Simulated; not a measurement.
# S on Mo(100): change of the work function, part 2 of 4

Aim: the work function of Mo(100) at several coverages of S (hollow site), and the dipole that each adsorbate carries.

Plane-wave DFT, PBE, built-in PAW.

So far, work function, upper face (eV): step 2 (the clean slab) 3.83.

## 3. Adsorbate added, k-mesh 4×4×1, coverage 0.111 ML

System of this step: Mo36S (S/Mo(100)). The cell holds 37 atoms: 36 Mo and 1 S. Its edges and angles: a = 9.450 Å, b = 9.450 Å, c = 24.067 Å, α = 90.0°, β = 90.0°, γ = 90.0°. Vacuum lies along c.

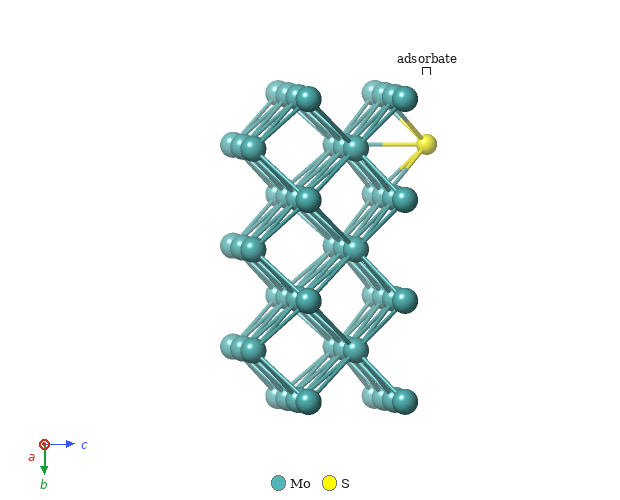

The cell of this step (molybdenum teal, sulfur yellow). Some periodic images of atoms are drawn too.

The clean slab as it ended is repeated in the plane and the adsorbate is set on one face; the cell's size fixes the coverage, and the k-mesh shrinks with it to keep the sampling density about even. Adsorbate and upper layers relax, since the dipole depends on the height.

input.yaml

```yaml
crystal:
  lattice:
    - [9.45, 0.0, 0.0]
    - [0.0, 9.45, 0.0]
    - [0.0, 0.0, 24.0669552392]
  atoms:
    - { symbol: Mo, position: [0.1666666667, 0.1666666667, 0.3739567349] }
    - { symbol: Mo, position: [0.0, 0.0, 0.4393991635] }
    - { symbol: Mo, position: [0.1666666667, 0.1666666667, 0.507624322] }
    - { symbol: Mo, position: [0.0, 0.0, 0.5650418236] }
    - { symbol: Mo, position: [0.1666666667, 0.5, 0.3739567349] }
    - { symbol: Mo, position: [0.0, 0.3333333333, 0.4393991635] }
    - { symbol: Mo, position: [0.1666666667, 0.5, 0.507624322] }
    - { symbol: Mo, position: [0.0, 0.3333333333, 0.5650418236] }
    - { symbol: Mo, position: [0.1666666667, 0.8333333333, 0.3739567349] }
    - { symbol: Mo, position: [0.0, 0.6666666667, 0.4393991635] }
    - { symbol: Mo, position: [0.1666666667, 0.8333333333, 0.507624322] }
    - { symbol: Mo, position: [0.0, 0.6666666667, 0.5650418236] }
    - { symbol: Mo, position: [0.5, 0.1666666667, 0.3739567349] }
    - { symbol: Mo, position: [0.3333333333, 0.0, 0.4393991635] }
    - { symbol: Mo, position: [0.5, 0.1666666667, 0.507624322] }
    - { symbol: Mo, position: [0.3333333333, 0.0, 0.5650418236] }
    - { symbol: Mo, position: [0.5, 0.5, 0.3739567349] }
    - { symbol: Mo, position: [0.3333333333, 0.3333333333, 0.4393991635] }
    - { symbol: Mo, position: [0.5, 0.5, 0.507624322] }
    - { symbol: Mo, position: [0.3333333333, 0.3333333333, 0.5650418236] }
    - { symbol: Mo, position: [0.5, 0.8333333333, 0.3739567349] }
    - { symbol: Mo, position: [0.3333333333, 0.6666666667, 0.4393991635] }
    - { symbol: Mo, position: [0.5, 0.8333333333, 0.507624322] }
    - { symbol: Mo, position: [0.3333333333, 0.6666666667, 0.5650418236] }
    - { symbol: Mo, position: [0.8333333333, 0.1666666667, 0.3739567349] }
    - { symbol: Mo, position: [0.6666666667, 0.0, 0.4393991635] }
    - { symbol: Mo, position: [0.8333333333, 0.1666666667, 0.507624322] }
    - { symbol: Mo, position: [0.6666666667, 0.0, 0.5650418236] }
    - { symbol: Mo, position: [0.8333333333, 0.5, 0.3739567349] }
    - { symbol: Mo, position: [0.6666666667, 0.3333333333, 0.4393991635] }
    - { symbol: Mo, position: [0.8333333333, 0.5, 0.507624322] }
    - { symbol: Mo, position: [0.6666666667, 0.3333333333, 0.5650418236] }
    - { symbol: Mo, position: [0.8333333333, 0.8333333333, 0.3739567349] }
    - { symbol: Mo, position: [0.6666666667, 0.6666666667, 0.4393991635] }
    - { symbol: Mo, position: [0.8333333333, 0.8333333333, 0.507624322] }
    - { symbol: Mo, position: [0.6666666667, 0.6666666667, 0.5650418236] }
    - { symbol: S, position: [0.1666666667, 0.1666666667, 0.6260432651] }
kpoints:
  mp_grid: { grid: [4, 4, 1] }
hamiltonian:
  xc: pbe
scf:
  occupations: { method: fermi_dirac, width: 0.1 }
  convergence: { dr2_threshold: 1.0e-08 }
efield:
  axis: 3
  dipole_correction: true
  ramp_position: 0.97
  ramp_width: 0.06
relax:
  f_tol: 0.02
  max_steps: 60
  constraints:
    - { sites: [0, 1, 4, 5, 8, 9, 12, 13, 16, 17, 20, 21, 24, 25, 28, 29, 32, 33] }
output:
  write_potential: true
  write_density: true
  volumetric_format: npy
```

On the command line:

```sh
$ dft run input.yaml --threads 4 --pin off --max-ram 16384MiB --backend cpu --events-out ev --progress --plain --runs-dir out
```

Numbers of over 12 decimals in the logs are rounded to 6 here.

Output:

```text
[...]
Crystal: 37 atoms, lattice volume = 2149.239 Å³
Basis set: ecut = 420 eV, 41977 PW (Γ), exchange–correlation on 128×128×324 points (8 copies of the dense FFT grid, shifted against one another)
Bands: 306, of which v1, the nominal top of the filled ones, is band 255 counted from 1 (254 counted from 0)
Symmetry: 8 space group operations
[...]
k-points: 6 of 16
[...]
SCF iter   1: F=—  HF=-179285.725014 eV  |F-HF|=—  |Δ(HF+E_count)|=         —  Δρ=7.29e-3  dr2=2.57e0  ethr=1.77e-3  p=-0.033 e·Å  D=-2.81e-3 V/Å  ΔV_dip=0.07 eV  dr2_dipole=7.28e-2  V_vac-E_F(+/−)=4.22/4.15 eV  ⟨swp⟩=10.2  Hψ=9196  notcnv=0
[...]
SCF iter  11: F=-179285.467781 eV  HF=-179285.467781 eV  |F-HF|=7.51e-9  |Δ(HF+E_count)|=   3.89e-8  Δρ=3.35e-7  dr2=3.55e-9  ethr=1.96e-12  p=-0.082 e·Å  D=-6.93e-3 V/Å  ΔV_dip=0.17 eV  dr2_dipole=4.84e-12  V_vac-E_F(+/−)=4.02/3.86 eV  ⟨swp⟩=10.8  Hψ=12598  notcnv=0
SCF 1 converged in 11 iterations: F = -179285.467781 eV  dr2 = 3.55e-9
[...]
relax step   1: F+E_penalty+E_count = -179285.46778071 eV  Δ(F+E_penalty+E_count) = +0.000e0 eV  max|allowed force component| = 1.602e0 eV/Å  Δτ_max = 0.0000 Å  (11 SCF iters, accepted)
[...]
SCF iter  10: F=-179285.818344 eV  HF=-179285.818344 eV  |F-HF|=1.39e-8  |Δ(HF+E_count)|=   4.72e-8  Δρ=3.45e-7  dr2=4.96e-9  ethr=1.96e-12  p=-0.030 e·Å  D=-2.50e-3 V/Å  ΔV_dip=0.06 eV  dr2_dipole=9.32e-11  V_vac-E_F(+/−)=3.92/3.86 eV  ⟨swp⟩=11.0  Hψ=12743  notcnv=0
SCF 2 converged in 10 iterations: F = -179285.818344 eV  dr2 = 4.96e-9
relax step   2: F+E_penalty+E_count = -179285.81834378 eV  Δ(F+E_penalty+E_count) = -3.506e-1 eV  max|allowed force component| = 2.917e-1 eV/Å  Δτ_max = 0.1975 Å  (10 SCF iters, accepted)
SCF iter   1: F=—  HF=-179285.843413 eV  |F-HF|=—  |Δ(HF+E_count)|=         —  Δρ=2.23e-3  dr2=1.18e-1  ethr=2.53e-4  p=-0.030 e·Å  D=-2.50e-3 V/Å  ΔV_dip=0.06 eV  dr2_dipole=3.22e-4  V_vac-E_F(+/−)=3.92/3.86 eV  ⟨swp⟩=3.8  Hψ=3360  notcnv=0
[...]
SCF iter  10: F=-179285.832022 eV  HF=-179285.832022 eV  |F-HF|=3.20e-9  |Δ(HF+E_count)|=   2.31e-8  Δρ=1.60e-7  dr2=1.19e-9  ethr=1.96e-12  p=-0.026 e·Å  D=-2.15e-3 V/Å  ΔV_dip=0.05 eV  dr2_dipole=5.43e-11  V_vac-E_F(+/−)=3.91/3.86 eV  ⟨swp⟩=9.5  Hψ=11493  notcnv=0
SCF 3 converged in 10 iterations: F = -179285.832022 eV  dr2 = 1.19e-9
relax step   3: F+E_penalty+E_count = -179285.83202210 eV  Δ(F+E_penalty+E_count) = -1.368e-2 eV  max|allowed force component| = 1.738e-1 eV/Å  Δτ_max = 0.0481 Å  (10 SCF iters, accepted)
[...]
relax step   4: F+E_penalty+E_count = -179285.84381642 eV  Δ(F+E_penalty+E_count) = -1.179e-2 eV  max|allowed force component| = 4.718e-2 eV/Å  Δτ_max = 0.0330 Å  (9 SCF iters, accepted)
[...]
relax step   5: F+E_penalty+E_count = -179285.84470639 eV  Δ(F+E_penalty+E_count) = -8.900e-4 eV  max|allowed force component| = 4.688e-2 eV/Å  Δτ_max = 0.0090 Å  (7 SCF iters, accepted)
[...]
relax step   6: F+E_penalty+E_count = -179285.84586078 eV  Δ(F+E_penalty+E_count) = -1.154e-3 eV  max|allowed force component| = 4.930e-2 eV/Å  Δτ_max = 0.0144 Å  (8 SCF iters, accepted)
[...]
relax step   7: F+E_penalty+E_count = -179285.84655053 eV  Δ(F+E_penalty+E_count) = -6.898e-4 eV  max|allowed force component| = 2.513e-2 eV/Å  Δτ_max = 0.0145 Å  (8 SCF iters, accepted)
SCF iter   1: F=—  HF=-179285.843803 eV  |F-HF|=—  |Δ(HF+E_count)|=         —  Δρ=1.92e-4  dr2=1.69e-3  ethr=3.54e-6  p=-0.037 e·Å  D=-3.09e-3 V/Å  ΔV_dip=0.07 eV  dr2_dipole=3.73e-8  V_vac-E_F(+/−)=3.93/3.86 eV  ⟨swp⟩=2.2  Hψ=2897  notcnv=0
[...]
SCF iter   7: F=-179285.846649 eV  HF=-179285.846649 eV  |F-HF|=5.38e-9  |Δ(HF+E_count)|=   3.06e-8  Δρ=2.74e-7  dr2=3.07e-9  ethr=1.96e-12  p=-0.039 e·Å  D=-3.26e-3 V/Å  ΔV_dip=0.08 eV  dr2_dipole=8.63e-11  V_vac-E_F(+/−)=3.94/3.86 eV  ⟨swp⟩=10.8  Hψ=12600  notcnv=0
SCF 8 converged in 7 iterations: F = -179285.846649 eV  dr2 = 3.07e-9
relax step   8: F+E_penalty+E_count = -179285.84664868 eV  Δ(F+E_penalty+E_count) = -9.815e-5 eV  max|allowed force component| = 5.046e-3 eV/Å  Δτ_max = 0.0062 Å  (7 SCF iters, accepted)
NSCF: frozen V_eff on 6 k-points
[...]
SCF converged after 7 iterations
Free energy (F): -179285.846649 eV
[...]
Internal energy: -179284.478820 eV  (E = F + TS)
E sigma→0 (E₀):  -179285.162735 eV
Entropy (-TS):   -1.367828 eV (-36.968 meV/atom)
Fermi energy:    2.770945 eV
Dipole field:    D = -0.003260 V/Å  (p = -0.038726 e·Å, saw-weighted, corrected)
Work function:   Φ+ = 3.9369 eV   Φ− = 3.8584 eV
[...]
--- Forces (eV/Å), atoms counted from 1 ---
  atom   1  Mo    -0.00000000     0.00000000     1.78115336
  atom   2  Mo    -0.11795838    -0.11795838    -1.58269311
  atom   3  Mo    -0.00000000     0.00000000     0.00504635
  atom   4  Mo    -0.00072243    -0.00072243    -0.00067983
  atom   5  Mo     0.00000000     0.01835455     1.71134499
  atom   6  Mo    -0.11795838     0.11795838    -1.58269311
  atom   7  Mo     0.00000000     0.00100497    -0.00140142
  atom   8  Mo    -0.00072243     0.00072243    -0.00067983
  atom   9  Mo     0.00000000    -0.01835455     1.71134499
  atom  10  Mo     0.02119068     0.00000000    -1.77525278
  atom  11  Mo     0.00000000    -0.00100497    -0.00140142
  atom  12  Mo     0.00022926     0.00000000     0.00166131
  atom  13  Mo     0.01835455     0.00000000     1.71134499
  atom  14  Mo     0.11795838    -0.11795838    -1.58269311
  atom  15  Mo     0.00100497     0.00000000    -0.00140142
  atom  16  Mo     0.00072243    -0.00072243    -0.00067983
  atom  17  Mo     0.00069556     0.00069556     1.67985729
  atom  18  Mo     0.11795838     0.11795838    -1.58269311
  atom  19  Mo     0.00000262     0.00000262    -0.00093825
  atom  20  Mo     0.00072243     0.00072243    -0.00067983
  atom  21  Mo     0.00069556    -0.00069556     1.67985729
  atom  22  Mo    -0.02119068     0.00000000    -1.77525278
  atom  23  Mo     0.00000262    -0.00000262    -0.00093825
  atom  24  Mo    -0.00022926     0.00000000     0.00166131
  atom  25  Mo    -0.01835455     0.00000000     1.71134499
  atom  26  Mo     0.00000000     0.02119068    -1.77525278
  atom  27  Mo    -0.00100497     0.00000000    -0.00140142
  atom  28  Mo     0.00000000     0.00022926     0.00166131
  atom  29  Mo    -0.00069556     0.00069556     1.67985729
  atom  30  Mo     0.00000000    -0.02119068    -1.77525278
  atom  31  Mo    -0.00000262     0.00000262    -0.00093825
  atom  32  Mo     0.00000000    -0.00022926     0.00166131
  atom  33  Mo    -0.00069556    -0.00069556     1.67985729
  atom  34  Mo    -0.00000000     0.00000000    -1.91389796
  atom  35  Mo    -0.00000262    -0.00000262    -0.00093825
  atom  36  Mo    -0.00000000     0.00000000    -0.00011679
  atom  37  S      0.00000000     0.00000000     0.00016105
  max |Σ_I F_I| component: 6.12e-5 eV/Å
--- Band table (eV; the first three rows and the last of 6) ---
  k-point 0: bands = [... 251 lower, 2.5779, 2.6579, 2.6902, 2.7132, 2.7132, 2.8397, 3.0535, 3.0766, ... 47 higher]
  k-point 1: bands = [... 251 lower, 2.5612, 2.7122, 2.7687, 2.7771, 2.8117, 2.8333, 2.9212, 2.9794, ... 47 higher]
  k-point 2: bands = [... 251 lower, 2.5996, 2.6131, 2.6187, 2.6856, 2.7141, 2.7357, 2.9709, 3.0015, ... 47 higher]
  k-point 5: bands = [... 251 lower, 2.5712, 2.6521, 2.6521, 2.7450, 2.7450, 2.7571, 2.7649, 2.9204, ... 47 higher]
--- Relaxed structure (8 steps of the walk, 8 accepted, 0 SCFs on fresh bases) ---
  F+E_penalty+E_count = -179285.84664868 eV   max|allowed force component| = 5.046e-3 eV/Å
  atoms:
    - { symbol: Mo, position: [0.166667, 0.166667, 0.373957] }
    - { symbol: Mo, position: [1.6666659794015235e-11, 1.6666659794015235e-11, 0.439399] }
    - { symbol: Mo, position: [0.166667, 0.166667, 0.504679] }
    - { symbol: Mo, position: [0.00572607, 0.00572607, 0.566564] }
    - { symbol: Mo, position: [0.166667, 0.500000, 0.373957] }
    - { symbol: Mo, position: [1.6666659794015235e-11, 0.333333, 0.439399] }
    - { symbol: Mo, position: [0.166667, 0.501656, 0.507516] }
    - { symbol: Mo, position: [0.00572607, 0.327607, 0.566564] }
    - { symbol: Mo, position: [0.166667, 0.833333, 0.373957] }
    - { symbol: Mo, position: [1.6666659794015235e-11, 0.666667, 0.439399] }
    - { symbol: Mo, position: [0.166667, 0.831677, 0.507516] }
    - { symbol: Mo, position: [-0.00512057, 0.666667, 0.564659] }
    - { symbol: Mo, position: [0.500000, 0.166667, 0.373957] }
    - { symbol: Mo, position: [0.333333, 1.6666659794015235e-11, 0.439399] }
    - { symbol: Mo, position: [0.501656, 0.166667, 0.507516] }
    - { symbol: Mo, position: [0.327607, 0.00572607, 0.566564] }
    - { symbol: Mo, position: [0.500000, 0.500000, 0.373957] }
    - { symbol: Mo, position: [0.333333, 0.333333, 0.439399] }
    - { symbol: Mo, position: [0.500502, 0.500502, 0.507169] }
    - { symbol: Mo, position: [0.327607, 0.327607, 0.566564] }
    - { symbol: Mo, position: [0.500000, 0.833333, 0.373957] }
    - { symbol: Mo, position: [0.333333, 0.666667, 0.439399] }
    - { symbol: Mo, position: [0.500502, 0.832831, 0.507169] }
    - { symbol: Mo, position: [0.338454, 0.666667, 0.564659] }
    - { symbol: Mo, position: [0.833333, 0.166667, 0.373957] }
    - { symbol: Mo, position: [0.666667, 1.6666659794015235e-11, 0.439399] }
    - { symbol: Mo, position: [0.831677, 0.166667, 0.507516] }
    - { symbol: Mo, position: [0.666667, -0.00512057, 0.564659] }
    - { symbol: Mo, position: [0.833333, 0.500000, 0.373957] }
    - { symbol: Mo, position: [0.666667, 0.333333, 0.439399] }
    - { symbol: Mo, position: [0.832831, 0.500502, 0.507169] }
    - { symbol: Mo, position: [0.666667, 0.338454, 0.564659] }
    - { symbol: Mo, position: [0.833333, 0.833333, 0.373957] }
    - { symbol: Mo, position: [0.666667, 0.666667, 0.439399] }
    - { symbol: Mo, position: [0.832831, 0.832831, 0.507169] }
    - { symbol: Mo, position: [0.666667, 0.666667, 0.564366] }
    - { symbol: S, position: [0.166667, 0.166667, 0.618762] }
```

Run time: 19 min. Hardware: 4 threads of Arm Neoverse V1, shared host; peak memory 11 GiB.

The steps of the relaxation:

| step | energy less that of the first step (eV) | largest force component (eV/Å) |
| --- | --- | --- |
| 1 | 0.0000 | 1.6021 |
| 2 | -0.3506 | 0.2917 |
| 3 | -0.3642 | 0.1738 |
| 4 | -0.3760 | 0.0472 |
| 5 | -0.3769 | 0.0469 |
| 6 | -0.3781 | 0.0493 |
| 7 | -0.3788 | 0.0251 |
| 8 | -0.3789 | 0.0050 |

Forces are held to the 8 operations that the run works with; a distortion that breaks them can't arise in this run.

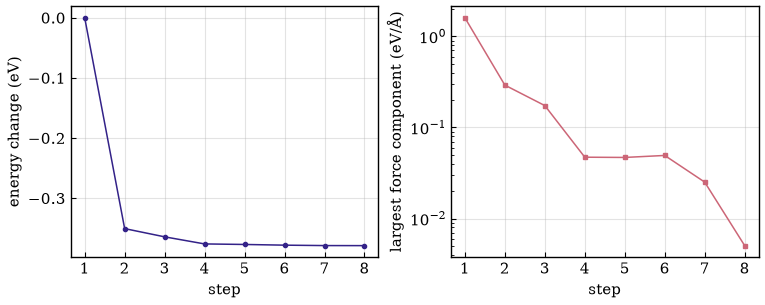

Energy and largest force along the relaxation.

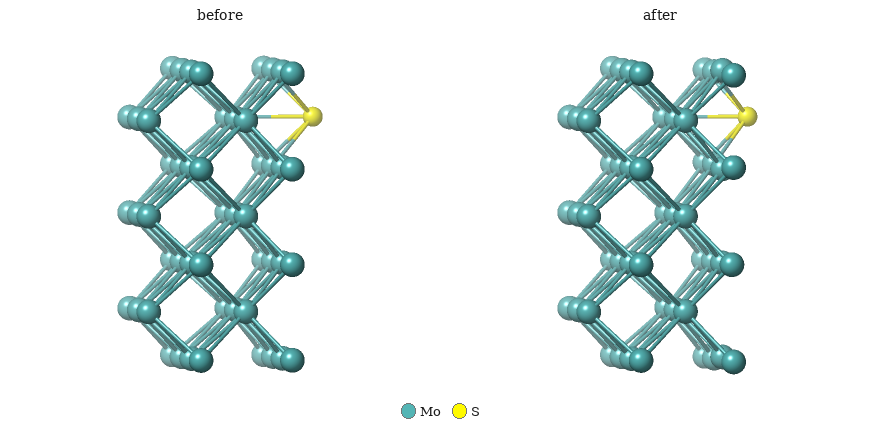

The structure before and after the relaxation, drawn at the same scale.

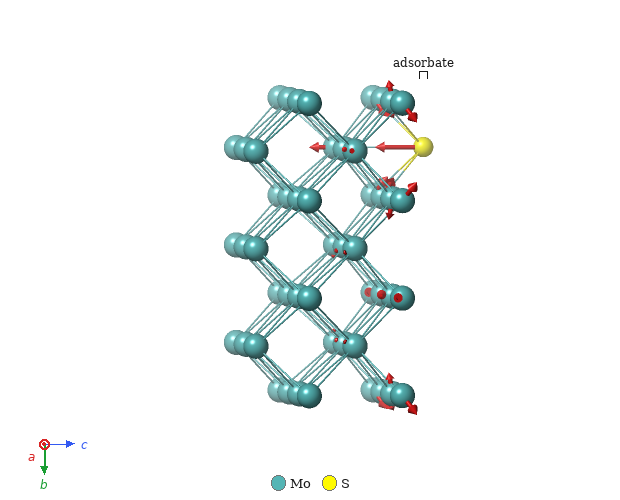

Displacements in the relaxation, exaggerated; the longest in the cell stands for 0.18 Å. Some periodic images of atoms are drawn too.

The atoms that moved most (Å):

| atom | dx | dy | dz | length |
| --- | --- | --- | --- | --- |
| S37 | 0.000 | 0.000 | -0.175 | 0.175 |
| Mo20 | -0.054 | -0.054 | 0.037 | 0.085 |
| Mo8 | 0.054 | -0.054 | 0.037 | 0.085 |
| Mo16 | -0.054 | 0.054 | 0.037 | 0.085 |
| Mo4 | 0.054 | 0.054 | 0.037 | 0.085 |
| Mo3 | 0.000 | 0.000 | -0.071 | 0.071 |
| Mo28 | 0.000 | -0.048 | -0.009 | 0.049 |
| Mo12 | -0.048 | 0.000 | -0.009 | 0.049 |

Final coordinates:

```
Mo S
1.0
     9.45000    0.00000    0.00000
     0.00000    9.45000    0.00000
     0.00000    0.00000   24.06696
Mo S
36 1
Direct
  0.16667 0.16667 0.37396
  0.00000 0.00000 0.43940
  0.16667 0.16667 0.50468
  0.00573 0.00573 0.56656
  0.16667 0.50000 0.37396
  0.00000 0.33333 0.43940
  0.16667 0.50166 0.50752
  0.00573 0.32761 0.56656
  0.16667 0.83333 0.37396
  0.00000 0.66667 0.43940
  0.16667 0.83168 0.50752
  0.99488 0.66667 0.56466
  0.50000 0.16667 0.37396
  0.33333 0.00000 0.43940
  0.50166 0.16667 0.50752
  0.32761 0.00573 0.56656
  0.50000 0.50000 0.37396
  0.33333 0.33333 0.43940
  0.50050 0.50050 0.50717
  0.32761 0.32761 0.56656
  0.50000 0.83333 0.37396
  0.33333 0.66667 0.43940
  0.50050 0.83283 0.50717
  0.33845 0.66667 0.56466
  0.83333 0.16667 0.37396
  0.66667 0.00000 0.43940
  0.83168 0.16667 0.50752
  0.66667 0.99488 0.56466
  0.83333 0.50000 0.37396
  0.66667 0.33333 0.43940
  0.83283 0.50050 0.50717
  0.66667 0.33845 0.56466
  0.83333 0.83333 0.37396
  0.66667 0.66667 0.43940
  0.83283 0.83283 0.50717
  0.66667 0.66667 0.56437
  0.16667 0.16667 0.61876
```

This step gave:

| Property | Result |
| --- | --- |
| energy at zero smearing | -179285.1627 eV |
| work function, upper face | 3.937 eV |
| work function, lower face | 3.858 eV |
| dipole along the normal | -0.03873 e·Å |
| step between the vacuum levels | 0.07847 eV |

Running mean over 1.575 Å of the planar mean; the ramp of the sawtooth is left out. Table of electron's electrostatic potential energy less the Fermi level by z:

| z (Å) | electron's electrostatic potential energy less the Fermi level (eV) |
| --- | --- |
| 3 | 3.86 |
| 4 | 3.86 |
| 5 | 3.85 |
| 6 | 3.77 |
| 7 | 3.14 |
| 8 | -2.54 |
| 9 | -11.4 |
| 10 | -12.3 |
| 11 | -12.2 |
| 12 | -12.7 |
| 13 | -14.2 |
| 14 | -9.75 |
| 15 | 0.206 |
| 16 | 3.34 |
| 17 | 3.89 |
| 18 | 3.93 |
| 19 | 3.94 |
| 20 | 3.94 |
| 21 | 3.94 |

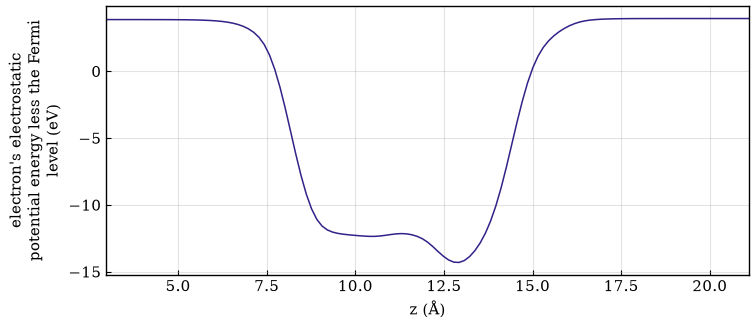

Electron's electrostatic potential energy less the Fermi level, plotted against z.

The relaxation took 8 steps and lowered the energy by 0.38 eV; the largest force on the free atoms ends at 0.0050 eV/Å.

The covered face has 3.94 eV, +0.11 eV against the clean one; the bare back face has moved by -0.00 eV, a measure of how thin the slab is.

(Continued in part 3 of 4.)

[Logs are printed without paths, hosts, clocks, repeated set-up lines and the standing remarks that a program may print on its own settings, such as how far it seeks lower states.]

[Hosts, paths, dates, database ids (printed as entryN), source tags and the programs' standing remarks are cut or masked in the printed files.]

[Maps of the electrostatic potential energy from the program leave out the sawtooth potential of an applied field or a dipole correction, so their vacuum need not be flat; planar profiles and work functions include it.]
